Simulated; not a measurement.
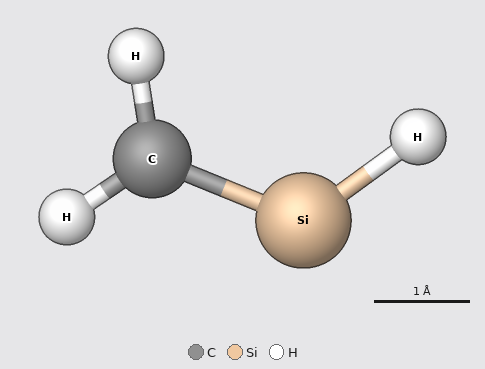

*The structure as given in the input (ball-and-stick view, seen at a tilt).*

Bond lengths as drawn: C–H 1.09 to 1.10 Å, C–Si 1.72 Å and H–Si 1.50 Å.

Run report: CH3Si, single-point calculation

- system: CH3Si, multiplicity 2
- method: CCSD(T)/def2-TZVPP, UHF

The geometry was optimised with r2SCAN/def2-SVP.

The program's output:
```
Functional definition: HF
  name "HF"
  exchange = exact_x
  correlation = 0
these checks for a lower state are left out or cut short: cluster_reference, increment
661 factors; integrals over basis functions are off by at most 1.0e-3 eV
mean field evaluation 1: about -8934.6570 eV, gradient 2.3e1 eV
mean field evaluation 2: about -8934.6595 eV, gradient 2.3e1 eV
mean field evaluation 4: about -8937.8662 eV, gradient 2.5e0 eV
mean field evaluation 8: about -8938.0126 eV, gradient 5.7e-1 eV
mean field evaluation 16: about -8938.2291 eV, gradient 3.1e-6 eV
mean field evaluation 32: about -8938.2266 eV, gradient 3.8e-1 eV
mean field evaluation 64: about -8937.2798 eV, gradient 1.1e-1 eV
mean field evaluation 96: about -8938.0409 eV, gradient 1.2e0 eV
mean field -8938.22909161 eV, -328.4738605675 hartree, gradient 2.4e-6 eV, S^2 1.207668; 6 other end points of the search recorded, 0 dependent functions left out
6 core orbitals not correlated: weight in the atoms' cores, before any rotation towards them, 1.000 or more for the frozen orbitals, at most 0.000 for the correlated occupied ones
reference -8938.22909161 eV, -328.4738605675 hartree; 6, 5 occupied and 103, 104 virtual orbitals, 661 factors
second order -6.67903149 eV of doubles, -0.00000000 eV of singles
cycle   1  -7.21737797 eV  change   -5.4e-1 eV  update   9.4e-2
cycle   2  -7.56657857 eV  change   -3.5e-1 eV  update   4.9e-2
cycle   3  -7.69354115 eV  change   -1.3e-1 eV  update   4.0e-2
cycle   4  -7.77410923 eV  change   -8.1e-2 eV  update   2.6e-2
cycle   5  -7.79678792 eV  change   -2.3e-2 eV  update   9.4e-3
cycle   6  -7.80406132 eV  change   -7.3e-3 eV  update   3.7e-3
cycle   7  -7.80600280 eV  change   -1.9e-3 eV  update   1.9e-3
cycle   8  -7.80638170 eV  change   -3.8e-4 eV  update   9.8e-4
cycle   9  -7.80664215 eV  change   -2.6e-4 eV  update   4.5e-4
cycle  10  -7.80690021 eV  change   -2.6e-4 eV  update   2.0e-4
cycle  11  -7.80694768 eV  change   -4.7e-5 eV  update   9.1e-5
cycle  12  -7.80687419 eV  change    7.3e-5 eV  update   3.7e-5
cycle  13  -7.80687257 eV  change    1.6e-6 eV  update   1.3e-5
perturbative correction -0.37633718 eV, -0.0138301362 hartree
Total energy: -8946.41230137 eV, -328.7745879791 hartree
Checks for a lower state left out: cluster_reference, increment
```

The run was set up as follows.

Input:
```yaml
crystal:
  periodic: [false, false, false]
  atoms:
    - symbol: C
      position_ang: [-0.188925, -0.030196, -0.424736]
    - symbol: Si
      position_ang: [0.803574, 0.732226, 0.753772]
    - symbol: H
      position_ang: [-1.260199, -0.188199, -0.241906]
    - symbol: H
      position_ang: [0.185653, -0.387140, -1.388680]
    - symbol: H
      position_ang: [0.244996, 1.209009, 2.064551]
basis:
  gaussian:
    orbitals: def2-TZVPP
magnetization:
  spin_polarized: true
  initial_magnetization: 1
correlation:
  method: ccsd_t
  frozen_orbitals: {C: 1, H: 0, Si: 5}
scf:
  omitted_lower_state_checks: [cluster_reference, increment]
```

Run as:
```bash
dft run molecule.yaml --threads 1 --pin off --max-ram 3480MiB --events-out events.jsonl --progress --plain --runs-dir runs
```

Results in brief:

| quantity | value |
| --- | --- |
| outcome | converged |
| total energy | −328.774588 hartree |
| SCF energy | −328.473861 hartree |
| MP2 energy | −328.719310 hartree |
| CCSD energy | −328.760758 hartree |
| correlation energy | −0.300727 hartree |
| (T) correction | −0.013830 hartree |
| basis functions | 115 |
| T1 diagnostic | 0.069 |
| ⟨S²⟩ | 1.208 |
| SCF solution under orbital rotations | stable |
| hardware | 1 thread of Arm Neoverse V2, 112 GiB of memory available, shared host |
| wall time | 23 s |
| peak memory | 0.86 GiB |

Remarks:

⟨S²⟩ is 1.21 against 0.75 for a pure state: the solution is spin-contaminated.
